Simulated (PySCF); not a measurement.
**C4H10N2: density, localisation and related maps**

```xyz
16

C    -1.6850   -0.9579   -0.0234
N    -0.5999   -0.1307    0.4419
C    -0.6998    1.3073    0.1596
C     0.7179    1.2446   -0.4010
N     0.5975   -0.2194   -0.4113
C     1.6702   -0.9618    0.2028
H    -1.9389   -0.7787   -1.0770
H    -1.4023   -2.0018    0.0989
H    -2.5562   -0.7505    0.5969
H    -0.8580    1.9057    1.0574
H    -1.4554    1.5571   -0.5923
H     0.8814    1.6625   -1.3948
H     1.4782    1.6195    0.2917
H     2.5487   -0.8763   -0.4353
H     1.9173   -0.6026    1.2110
H     1.3765   -2.0082    0.2634
```

Geometry: GFN2-xTB.

Theory: PBE0/pcSseg-1, SCF density, gas phase, non-relativistic in PySCF 2.14.0.

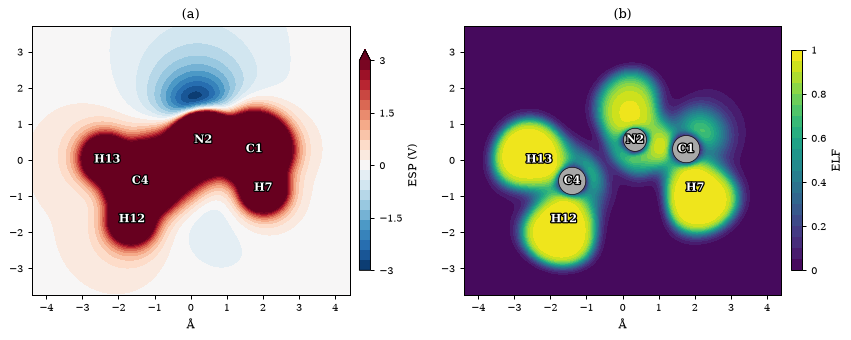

Figure 1. (a) electrostatic potential; (b) electron localisation function on the plane of atoms N2, C1 and H7. Grey discs cover the atomic cores in the ELF map.

> What do the fields say about this system?

- The section cuts through C, N and H sites.
- C–N (1.44 Å): the ELF peaks at about 0.95 between the atoms: localised, covalent bonding.
- C–H (1.10 Å): the ELF climbs to about 1 towards the hydrogen, as it does in any bond to H: an ordinary covalent bond to hydrogen.
- The ELF also peaks beside N2, away from the bonds: lone-pair regions.
- In this plane, outside the dense part of the molecule, the potential is most negative (−2.8 V) near N2.

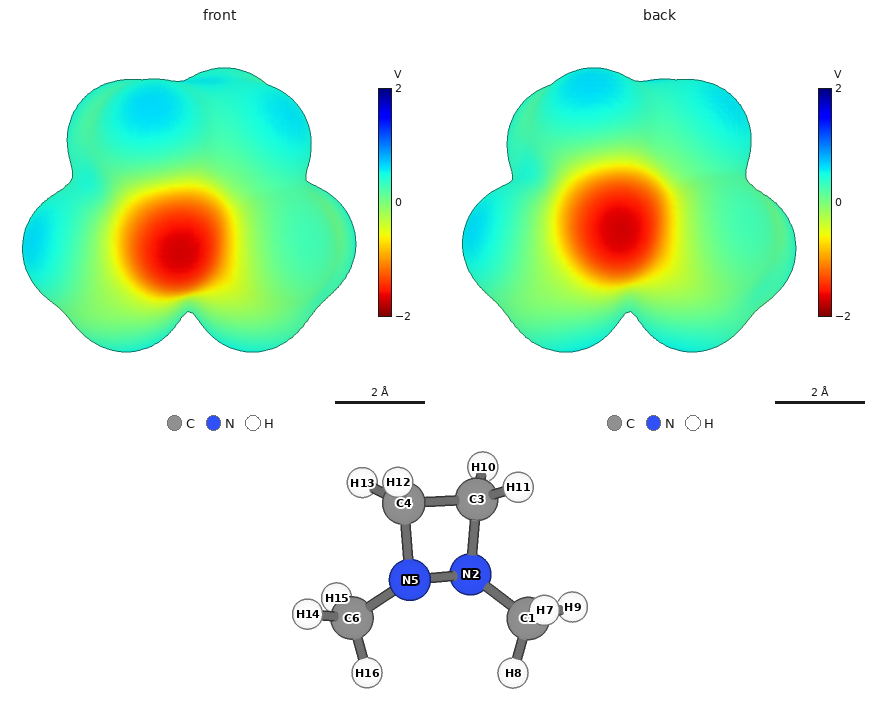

Figure 2. The electrostatic potential painted on the density surface at 0.002 e/bohr³, seen from the front and from behind; the colour scale runs from red (negative) to blue (positive). The bare structure is drawn below in the same view.

> Describe the electrostatic potential map.

The most negative region (about −1.7 V) lies over N2 and N5, the most positive (about +0.6 V) over the H atoms.

> What dipole moment does the calculation give?

Its dipole moment is 0.77 D.

Time and hardware: the PBE0/pcSseg-1 NMR shielding run behind this (16 atoms in its input) took 20 s of wall time on one thread (processor not recorded).
